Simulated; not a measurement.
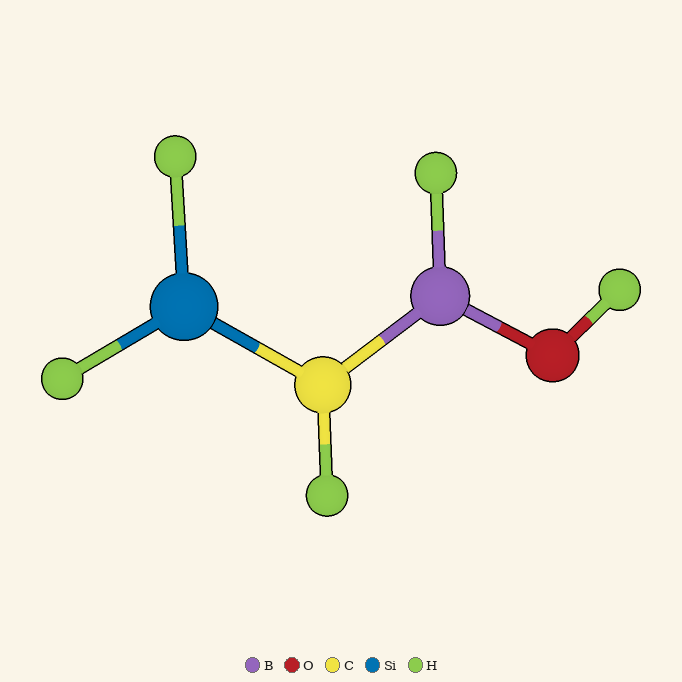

The picture shows a molecular structure as a ball-and-stick model. Every bond is drawn as one stick, whatever its order.

The geometry was computed by an optimisation with PBE0-D4/def2-TZVP. No frequency run is at hand to confirm it as a minimum.

Identify the structure.

It has 9 atoms: 1 carbon, 5 hydrogen, 1 boron, 1 oxygen and 1 silicon (CH5BOSi). This geometry has Cs symmetry. All atoms lie on one plane. Coordination: 1 B trigonal planar; 1 O bent; 1 C trigonal planar; 1 Si trigonal planar.

The parts below concern this one geometry. Atoms keep their numbers from picture to picture.

Geometry

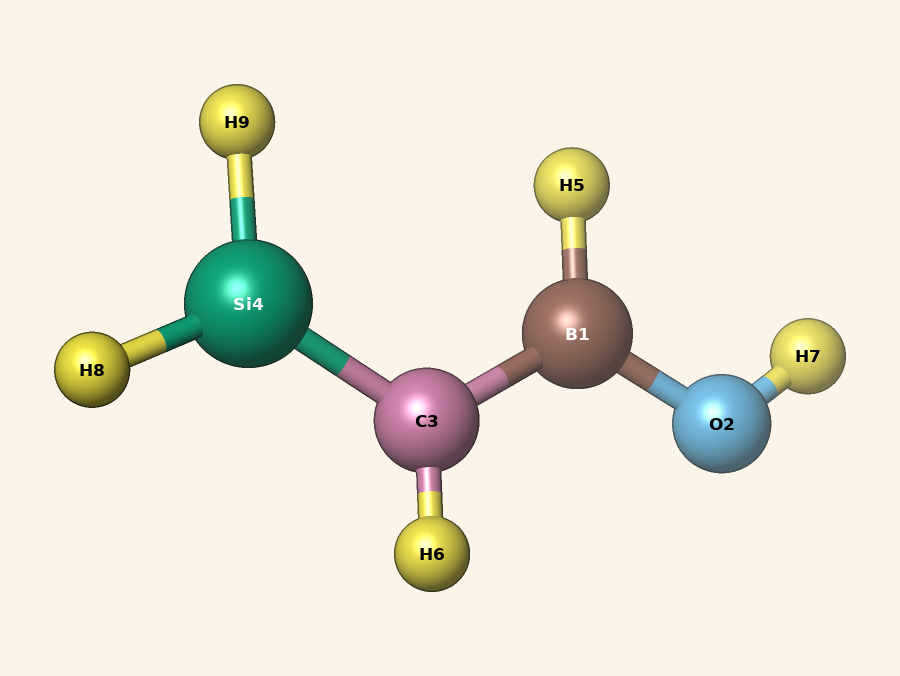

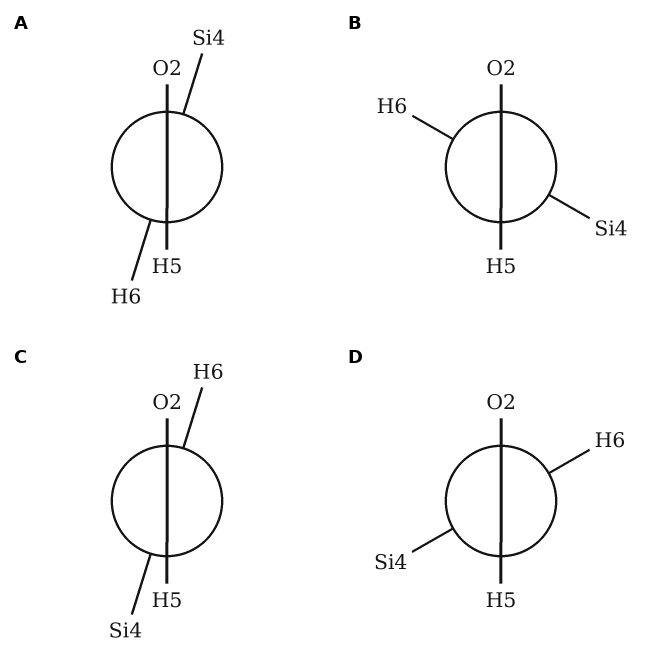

Atoms fade into the background with distance from the viewer. Bonds that would overlap in a projection are set slightly apart. No frequency run is at hand to confirm it as a minimum.

> Which Newman projection shows the view along B1–C3, with B1 in front?

C. The torsion angle O2–B1–C3–Si4 is 180°, antiperiplanar (anti).

Electronic properties

No frequency run is at hand to confirm it as a minimum. Properties computed with RKS PBE0-D4/def2-TZVPP.

> Estimate the LUMO energy (Kohn–Sham orbital).

−1.82 eV.

> Estimate the HOMO energy (Kohn–Sham orbital).

−6.96 eV.

> What is the dispersion correction?

−13.5 kJ/mol.

Charges

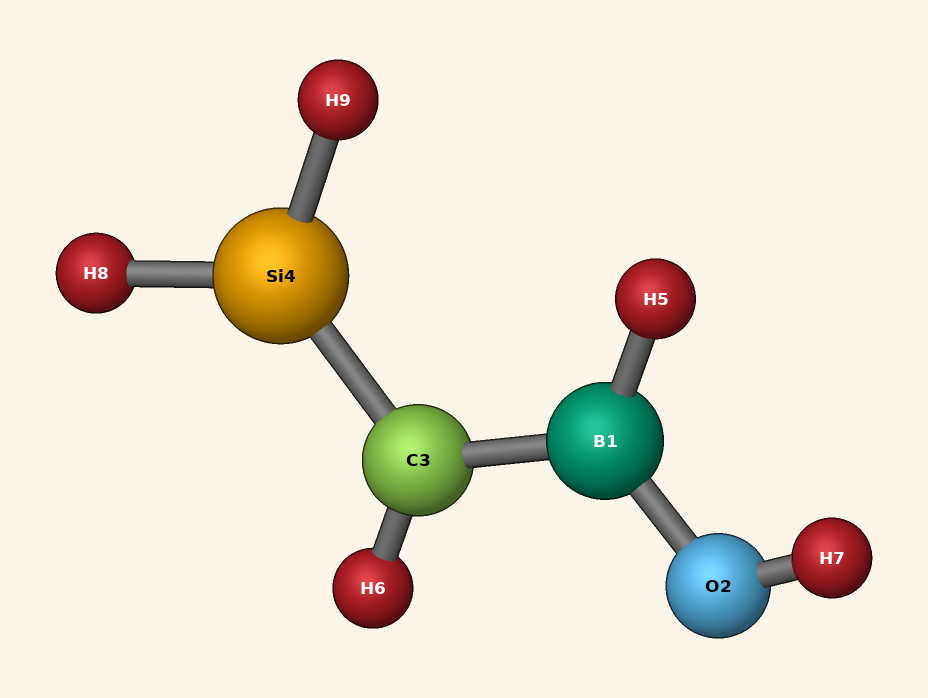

The questions are on Mulliken charges. No frequency run is at hand to confirm it as a minimum. Method: RKS PBE0-D4/def2-TZVP.

Give the Mulliken charges atom by atom.

```csv
atom,value (e)
B1,0.14
O2,−0.40
C3,−0.35
Si4,0.18
H5,−0.04
H6,0.13
H7,0.32
H8,0.00
H9,0.02
```

Dipole moment

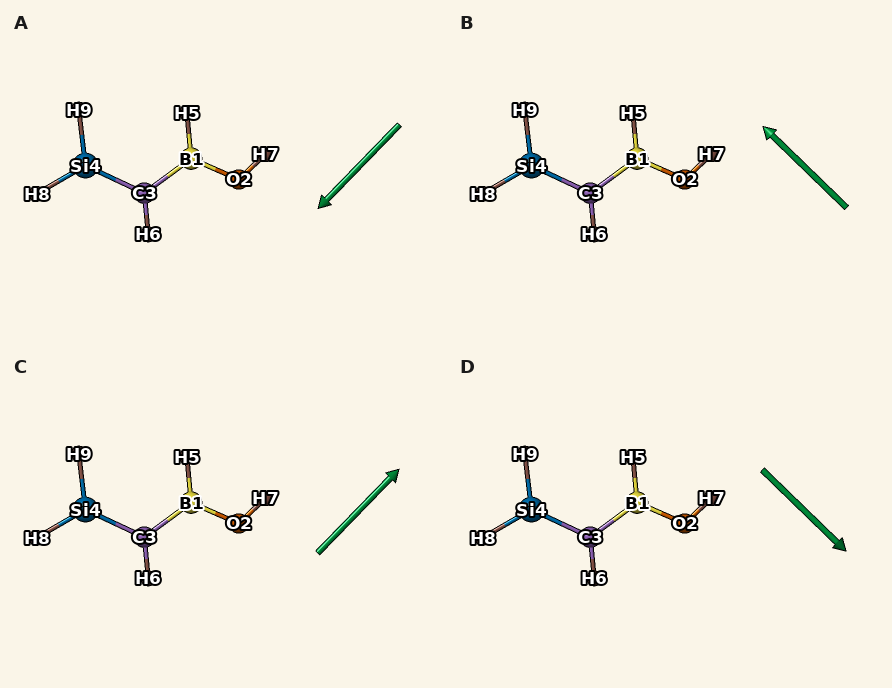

The same molecule four times, each with an arrow. No frequency run is at hand to confirm it as a minimum. Properties computed with RKS PBE0-D4/def2-TZVP.

> Which arrow points along the dipole moment, from the negative to the positive end?

B. The dipole moment is 1.52 D; it points from the side of O2, H7 to the side of H9 (the outermost atoms at the two ends).

Mulliken values depend strongly on the basis set and can even reverse the polarity of a bond.

Wall times with 9 atoms in the input: PBE0-D4/def2-TZVPP, 2.9 s; PBE0-D4/def2-TZVP, 29 s. They ran on 2 threads of Arm Neoverse V1. Launch command: `dft run in.yaml --threads 2 --pin off --events-out ev --progress --plain --max-ram 4352MiB`. This isn't a like-for-like benchmark. The hosts were shared, and the program was a development build.
